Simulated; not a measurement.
# 3 C2H6 + 5 OCS in a periodic box: molecular dynamics, part 3 of 3

Purpose: to see how the packed molecules move, order and perhaps react. The start is relaxed first. Runs: 270 steps of 0.5 fs under a Langevin thermostat at 1500 K; 400 steps of 0.5 fs under a Nosé-Hoover thermostat at 1500 K. The molecules were packed at random to 0.939 g/cm³.

DFT PBE, plane waves, PAW, scalar-relativistic, no spin polarisation. Earlier steps stand in the parts before.

## Step 8: Run 2

400 steps of 0.5 fs under a Nosé-Hoover thermostat at 1500 K, starting from the last frame of an earlier run, with new velocities. H is given a mass of 2.014 u.

Contents of input.yaml:

```yaml
crystal:
  lattice:
    - [8.840823, 0.0, 0.0]
    - [0.0, 8.840823, 0.0]
    - [0.0, 0.0, 8.840823]
  atoms:
    - { symbol: C, position: [0.01872559, 0.04674997, 0.01717219] }
    - { symbol: C, position: [0.09463822, 0.18586295, 0.09246325] }
    - { symbol: H, position: [-0.099298, 0.07675761, -0.01123395] }
    - { symbol: H, position: [0.08672959, 0.05610312, -0.08901394] }
    - { symbol: H, position: [-0.00781116, -0.04160851, 0.09864265] }
    - { symbol: H, position: [0.2140476, 0.17055, 0.08204348] }
    - { symbol: H, position: [0.05707048, 0.27989082, 0.02309258] }
    - { symbol: H, position: [0.04811401, 0.21426973, 0.19668606] }
    - { symbol: C, position: [0.40220679, 0.10199187, 0.67228321] }
    - { symbol: C, position: [0.33446118, 0.22211087, 0.80505215] }
    - { symbol: H, position: [0.3336925, 0.10544413, 0.55759052] }
    - { symbol: H, position: [0.51677236, 0.15211615, 0.66091034] }
    - { symbol: H, position: [0.36275509, -0.01461245, 0.68031689] }
    - { symbol: H, position: [0.20084515, 0.20769012, 0.80936156] }
    - { symbol: H, position: [0.3901605, 0.20990472, 0.91138682] }
    - { symbol: H, position: [0.36108266, 0.34115563, 0.75372348] }
    - { symbol: C, position: [0.30658458, 0.6398242, 0.80032754] }
    - { symbol: C, position: [0.22261274, 0.74432945, 0.70781926] }
    - { symbol: H, position: [0.35272611, 0.68763047, 0.91692279] }
    - { symbol: H, position: [0.22640929, 0.56240635, 0.8495556] }
    - { symbol: H, position: [0.41343952, 0.55735931, 0.75876284] }
    - { symbol: H, position: [0.12444199, 0.66688272, 0.6429618] }
    - { symbol: H, position: [0.12070903, 0.78013059, 0.78734222] }
    - { symbol: H, position: [0.27999601, 0.81640182, 0.63310974] }
    - { symbol: O, position: [0.38142149, 0.33402874, 0.17217689] }
    - { symbol: C, position: [0.45588827, 0.38988492, 0.25805844] }
    - { symbol: S, position: [0.47099477, 0.39696878, 0.44431553] }
    - { symbol: O, position: [0.70936263, 0.44083335, 0.05461737] }
    - { symbol: C, position: [0.7500651, 0.55651339, 0.10229448] }
    - { symbol: S, position: [0.78053395, 0.72342573, 0.16203361] }
    - { symbol: O, position: [0.67795282, 1.08145889, 0.51175314] }
    - { symbol: C, position: [0.69058433, 1.00076056, 0.61256675] }
    - { symbol: S, position: [0.70808483, 0.87282096, 0.72383353] }
    - { symbol: O, position: [0.80747913, 0.2274628, 0.33030814] }
    - { symbol: C, position: [0.88884753, 0.30114298, 0.40195088] }
    - { symbol: S, position: [1.00116472, 0.39026836, 0.5087449] }
    - { symbol: O, position: [0.36453677, 0.90298541, 0.14440601] }
    - { symbol: C, position: [0.30877958, 0.80122827, 0.19454234] }
    - { symbol: S, position: [0.2477963, 0.64487671, 0.22167288] }
basis:
  ecutwfc: 420.0
kpoints:
  mp_grid: { grid: [1, 1, 1] }
hamiltonian:
  xc: pbe
scf:
  occupations: { method: fermi_dirac, width: 0.02 }
  lower_state_search: "off"
md:
  timestep: 0.5
  n_steps: 400
  ensemble: nvt_nose_hoover
  temperature: 1500.0
  initial_velocities: maxwell_boltzmann
  seed: 25203
  nose_hoover: { tau: 100.0, chain_length: 5 }
  masses: [{ species: H, mass: 2.014 }]
```

Started as:

```bash
> dft run input.yaml --threads 1 --pin off --max-ram 3072MiB --backend cpu --events-out ev --progress --plain --runs-dir out
```

Output, cut to the lines that bear on the results:

```text
Warning: md: disabling space-group detection — thermal motion breaks the input geometry's symmetry, so no spatial operation reduces the k-mesh or symmetrises the density; time reversal is kept, so that k and −k are solved as one point where they differ and the mesh holds both, and exact [...]
Warning: RAYON_NUM_THREADS=1 ignored (pool sized by the plan → 1); use --threads N
[...]
Pseudopotentials: kind: paw
Pseudopotential: C, paw, valence charge 4, recommended cutoff 420 eV (normal), C.paw
Pseudopotential: H, paw, valence charge 1, recommended cutoff 420 eV (normal), H.paw
[...]
Symmetry: 1 space group operations
k-points: 1
[...]
SCF iter   1: F=—  HF=-10387.557340 eV  |F-HF|=—  |Δ(HF+E_count)|=         —  Δρ=5.19e-3  dr2=4.92e-1  ethr=1.77e-3  ⟨swp⟩=6.0  Hψ=460  notcnv=0  defer=14
[...]
md step     0: t =     0.00 fs  T =  1500.0 K  F+E_penalty+E_count = -10387.37729805 eV  E_kin = 7.367820 eV  conserved = -10380.00947811 eV  (12 SCF iters)
[...]
md step     6: t =     3.00 fs  T =  1603.0 K  F+E_penalty+E_count = -10387.88628769 eV  E_kin = 7.873519 eV  conserved = -10380.01261533 eV  (4 SCF iters)
md step     7: t =     3.50 fs  T =  1608.7 K  F+E_penalty+E_count = -10387.91549414 eV  E_kin = 7.901961 eV  conserved = -10380.01328523 eV  (4 SCF iters)
```

## Step 9: The output, continued: dynamics from the last frame of the run before

Output, continued, cut to the lines that bear on the results:

```text
md step     8: t =     4.00 fs  T =  1605.0 K  F+E_penalty+E_count = -10387.89692389 eV  E_kin = 7.883567 eV  conserved = -10380.01298697 eV  (5 SCF iters)
[...]
md step    23: t =    11.50 fs  T =  1706.5 K  F+E_penalty+E_count = -10388.39925400 eV  E_kin = 8.382098 eV  conserved = -10380.01021503 eV  (5 SCF iters)
[...]
  atom   4  H      1.59349741    -3.27032547    -0.26454532
  atom   5  H      0.40362167     1.02538667    -0.80738225
  atom   6  H      0.10239131     1.32733657    -0.19102176
  atom   7  H     -0.33302246     0.48522013     0.02871094
  atom   8  H     -0.68351231     0.29286921    -0.20167525
[...]
--- MD trajectory: 400 steps, t = 0.0 → 200.0 fs ---
  final state: T = 1170.6 K   F+E_penalty+E_count = -10388.56082575 eV   E_kin = 5.750003 eV
  conserved energy: peak-to-peak 1.714e-2 eV (4.396e-4 eV/atom) over 200.0 fs
```

Run time: 15 min. Hardware: 1 thread of Intel Xeon Platinum 8488C (Sapphire Rapids), shared host; peak memory 0.65 GiB.

## Step 10: The trajectory

One step in 29; energies are changes from step 0; msd is the mean square displacement from the start, the centre of mass held:

```csv
time (fs),T (K),potential energy change (meV/atom),conserved energy change (meV/atom),msd H (Å²),msd O (Å²),msd C (Å²),msd S (Å²)
0.0,1500,0.0,0.00,0.000,0.000,0.000,0.000
14.5,1586,-11.0,0.08,0.253,0.033,0.068,0.017
29.0,1618,-16.6,0.12,0.631,0.204,0.171,0.041
43.5,1646,-22.9,0.03,1.163,0.496,0.272,0.083
58.0,1643,-26.5,-0.06,1.604,0.735,0.471,0.162
72.5,1663,-33.8,-0.11,2.370,1.057,0.762,0.203
87.0,1470,-15.0,0.00,3.086,1.603,1.005,0.288
101.5,1490,-23.8,-0.06,3.758,2.296,1.110,0.373
116.0,1339,-12.0,-0.06,4.350,2.846,1.309,0.423
130.5,1483,-37.1,-0.08,4.914,3.211,1.643,0.510
145.0,1457,-41.8,-0.11,5.423,3.610,1.904,0.609
159.5,1325,-32.3,-0.06,5.879,4.146,2.044,0.704
174.0,1259,-30.9,0.00,6.107,4.644,2.224,0.792
188.5,1339,-47.2,-0.24,6.552,4.649,2.391,0.877
200.0,1171,-30.3,-0.10,6.926,4.663,2.511,0.914
```

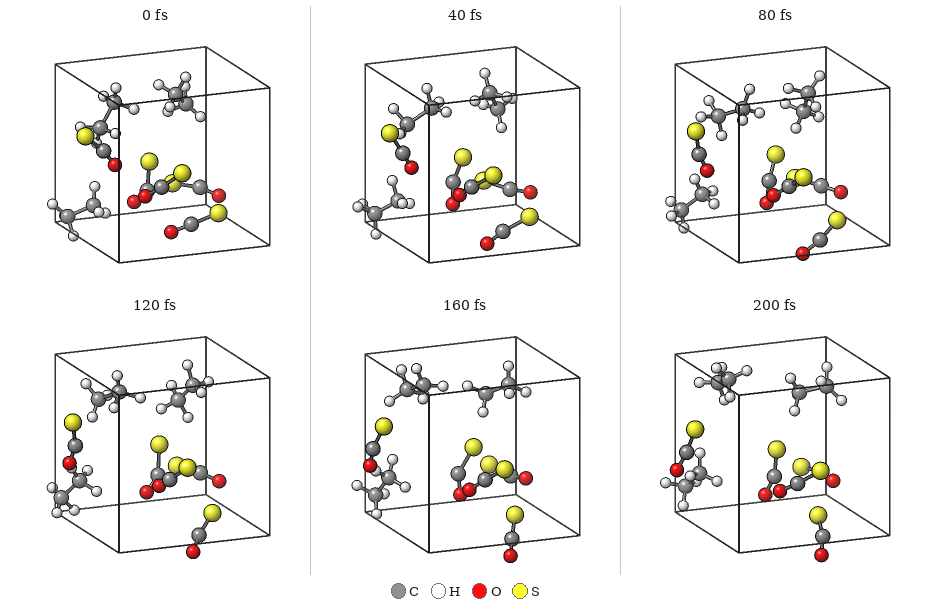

Six frames of the run, seen slightly off an axis. Each atom of the cell is drawn once. Atoms are followed across the cell's faces. Sticks are the contacts of the first frame, kept unless stretched by 40 %.

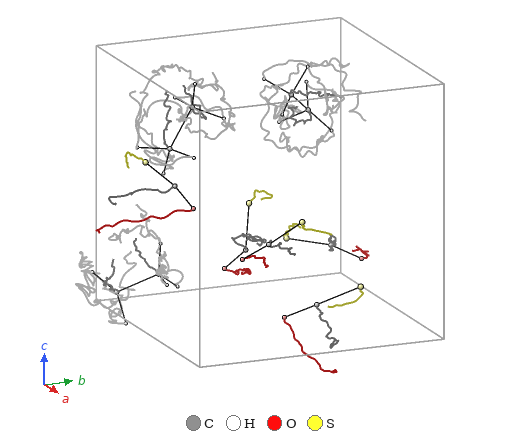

The track of every atom over the whole run, drawn from its starting place (pale balls).

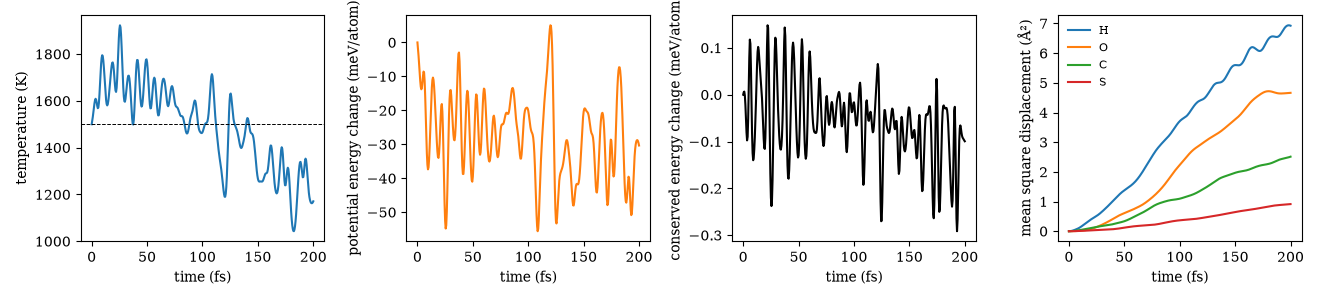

Time series of the run, each on its own scale. The dashed line is the set temperature.

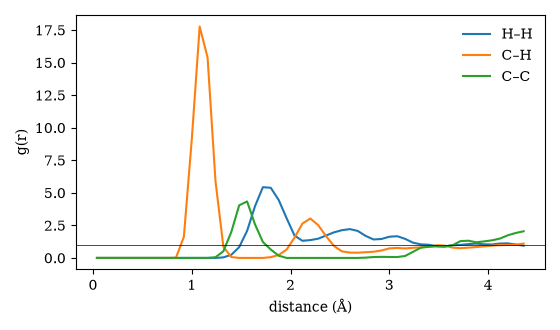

Pair distribution functions over the second half of the run, in bins of 0.08 Å, lightly smoothed, out to 4.4 Å.

First peaks of g(r) (not always the tallest), and, where a minimum follows, the mean number of second-named atoms round a first-named one up to the next minimum:

```
pair  peak (Å)  height  minimum (Å)  neighbours
 H–H      1.72     5.4            -           -
 C–H      1.08    17.8         1.48         1.6
 C–C      1.56     4.3         1.96         0.5
```

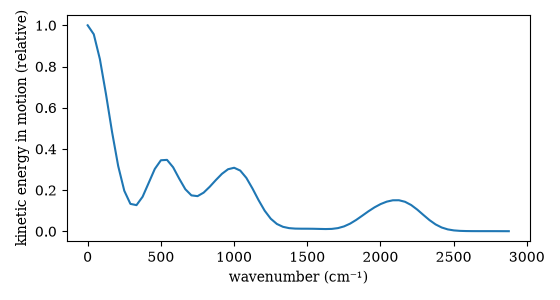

Power spectrum of the mass-weighted velocities; a run of 200 fs resolves no finer than about 330 cm⁻¹.

## Step 11: Frames from the trajectory

Positions (Å) and forces (eV/Å):

```xyz
39
Lattice="8.841 0.000 0.000 0.000 8.841 0.000 0.000 0.000 8.841" Properties=species:S:1:pos:R:3:forces:R:3 pbc="T T T" time_fs=100.0 T=1466 dE=-0.7842
C     0.284   -0.003    0.545   -0.521   -2.175    1.950
C     0.909    0.956    1.649    1.492   -1.381    0.673
H    -0.676   -0.509    0.975    0.440    1.977   -0.810
H     0.158    0.532   -0.461    0.114   -1.299    1.226
H     0.688   -1.180    0.638    0.353    3.193   -1.233
H     1.971    1.369    1.362   -2.128   -0.174    0.238
H     0.215    1.655    2.159    0.320    0.326   -1.246
H     1.165    0.387    2.603   -0.099   -0.118   -1.021
C     1.573    1.741    6.280   -1.955   -0.358   -3.627
C     2.818    2.367    6.680   -2.281    2.317    3.289
H     1.440    1.589    5.194    0.587    0.059   -0.501
H     1.495    0.705    6.555   -0.800   -0.469    1.169
H     0.740    2.518    6.348    0.421   -1.615    1.179
H     2.645    3.437    6.432    1.029   -0.318    0.235
H     2.554    2.282    7.783    1.478    0.677   -0.341
H     3.767    1.985    6.505    1.682   -0.849   -0.709
C     2.855    6.567    7.097   -2.182    4.003   -3.638
C     1.758    6.197    5.763    4.240    0.568    0.569
H     3.911    6.574    6.808   -0.293   -0.166   -0.534
H     2.647    7.671    7.486    0.156   -2.185   -0.631
H     2.745    5.893    7.831   -0.668   -2.537    2.979
H     0.682    6.098    5.943    0.241   -0.718    0.594
H     1.814    7.142    5.173    0.211   -0.663   -0.127
H     2.395    5.326    5.195   -2.324    1.943    1.110
O     4.701    3.314    1.747   -2.814   -1.211    2.088
C     4.206    3.353    2.847    2.533    2.732   -2.081
S     4.040    4.104    4.254   -0.221   -1.547   -0.796
O     7.878    4.268   -0.569    0.089   -1.666   -1.410
C     7.232    5.040   -0.013    0.775    1.637    1.862
S     6.846    6.240    0.942   -0.902   -0.428   -0.020
O     5.569    7.606    4.179    1.058   -0.581    2.249
C     5.963    7.344    5.276   -0.701    0.273   -0.439
S     6.338    7.012    6.816   -0.088    0.635   -2.289
O     6.789    2.913    2.794   -3.939   -1.767   -2.881
C     7.670    3.095    3.456    3.693    1.633    2.285
S     8.911    3.580    4.238    0.817    0.405    0.673
O     3.655    8.012    1.631   -1.752   -2.163   -0.122
C     2.863    7.128    1.764   -0.061    0.153    1.255
S     1.772    5.986    2.233    1.998    1.858   -1.164
39
Lattice="8.841 0.000 0.000 0.000 8.841 0.000 0.000 0.000 8.841" Properties=species:S:1:pos:R:3:forces:R:3 pbc="T T T" time_fs=200.0 T=1171 dE=-1.1835
C    -0.379    0.528    1.145   -1.812    0.976   -0.544
C     0.687    0.892    2.095    2.135   -1.636    1.083
H    -0.692   -0.510    1.361   -1.352    0.574    0.810
H    -1.177    1.484    1.085    1.593   -3.270   -0.265
H     0.018    0.219    0.183    0.404    1.025   -0.807
H     1.397    1.616    1.755    0.102    1.327   -0.191
H     0.390    1.042    3.135   -0.333    0.485    0.029
H     1.412    0.038    2.228   -0.683    0.293   -0.202
C     0.871    1.905    7.117   -1.309    0.847   -0.711
C     2.254    1.936    7.665    2.804   -3.062    0.696
H     0.147    1.105    7.021    1.039   -2.030    0.028
H     0.141    2.420    7.722    0.164    1.356    0.353
H     0.828    2.285    6.093    0.054    0.663   -0.082
H     2.667    2.822    8.147   -0.727    0.571   -0.114
H     2.516    1.104    8.443   -0.833    1.155   -0.904
H     3.069    1.662    6.906   -1.106    0.405    0.379
C     2.355    7.623    6.672   -2.299   -0.674    1.111
C     1.529    6.383    6.246   -1.232    2.255   -4.012
H     3.060    7.011    7.205    1.705    0.807    0.426
H     2.757    8.336    5.900   -0.604   -0.503    0.948
H     1.607    7.960    7.511    1.787    0.762   -1.422
H     0.352    6.770    5.779    3.258   -1.678    1.628
H     2.112    5.860    5.423   -0.913    0.233    0.528
H     1.648    5.815    7.131   -1.228   -1.197    0.623
O     3.638    3.493    1.373    2.816    1.911    3.826
C     4.099    3.832    2.481   -3.699   -2.745   -5.718
S     4.146    3.952    3.998    0.684    0.260    2.044
O     8.829    4.587   -0.778   -0.237    0.932    1.552
C     8.063    4.986    0.028   -1.894   -0.833   -0.939
S     6.689    5.298    0.816    1.875    0.264   -0.585
O     5.837    6.231    4.000   -0.421    0.369   -1.245
C     6.144    6.670    5.027   -0.165   -1.135   -1.495
S     6.665    6.946    6.418    0.735    1.210    2.905
O     7.305    2.802    2.609   -2.617   -2.088   -1.635
C     7.979    3.544    3.129    3.289    2.894    3.050
S     8.959    4.480    3.991   -1.071   -0.915   -0.764
O     4.293    7.192    1.916    0.866    0.798    0.639
C     3.190    6.921    2.181    3.785    0.811   -1.546
S     1.806    6.386    2.142   -4.563   -1.417    0.525
```

Reading of run 2. Against a set 1500 K the second half averages 1359 K with a spread of 144 K (in equilibrium 39 atoms would scatter by about 199 K, over a far longer run). The conserved energy strays from its start by at most 0.29 meV/atom, 0.2 % of the mean kinetic energy, so a step of 0.5 fs is short enough over this time. Over the second half H atoms stand 2.3 Å (root mean square) from where they began, and the farthest move is 4.9 Å.

## Step 12: What came out

The summary covers parts 1 to 3.

| quantity | value |
| --- | --- |
| relaxation of the start | 7 moves, 1.621 eV lower |
| run 1: length | 270 steps of 0.5 fs |
| run 1: temperature, first and last step | 1462 and 1209 K |
| run 1: temperature, second half | mean 1458 K, from 1137 to 1904 K |
| run 1: potential energy, second half | +142 meV/atom from this run's first step |
| run 1: mean square displacement, second half | H 2.3, O 0.509, C 0.501, S 0.224 Å² |
| run 2: length | 400 steps of 0.5 fs |
| run 2: temperature, first and last step | 1500 and 1171 K |
| run 2: temperature, second half | mean 1359 K, from 1043 to 1714 K |
| run 2: potential energy, second half | -31 meV/atom from this run's first step |
| run 2: largest change of the conserved energy | 0.29 meV/atom |
| run 2: mean square displacement, second half | H 5.5, O 3.8, C 1.9, S 0.640 Å² |

**Reading.** Mean temperatures of the second halves: 1458 K, 1359 K. In the last run: over the second half H atoms stand 2.3 Å (root mean square) from where they began, and the farthest move is 4.9 Å. 200 fs on 39 atoms is far too short and small for converged averages. The nuclei move classically, without zero-point motion, which matters most for hydrogen.
